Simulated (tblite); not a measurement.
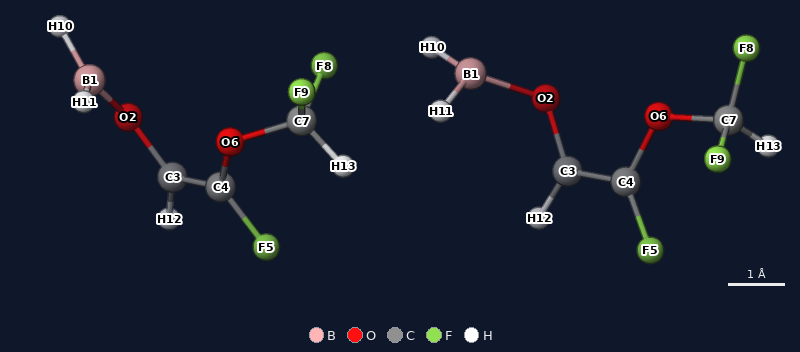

Two geometries of C3H4BF3O2, drawn at one scale. One is the start of a relaxation, the other its converged end. A ball-and-stick model, seen at a tilt.

All numbers below come from tblite 0.8.0, GFN2-xTB geometry optimisation, gas phase. 

Question: Which one is relaxed?

Answer: The left one is the relaxed one. The atom that moves furthest after the best rigid fit is F9 (1.25 Å). By element the largest moves are F 1.25 Å, H 0.96 Å, O 0.82 Å, C 0.49 Å, B 0.44 Å. Among the contacts that change: B1–O2 1.506 → 1.335 Å, C7–F9 1.393 → 1.333 Å, O2–C3 1.394 → 1.343 Å, C4–O6 1.406 → 1.360 Å. Bond angles that change, for instance: C3–C4–O6 115.1° → 126.7°, B1–O2–C3 117.1° → 128.3°, F5–C4–O6 122.1° → 113.4°. Among other motions, groups turn about O6–C7 by about 100°, O2–C3 by about 75°, C4–O6 by about 35°. The energy falls by 31.3 kcal/mol in 105 geometry steps. The run took 0.94 s on 1 thread of Arm Neoverse N1, with other jobs on the host.
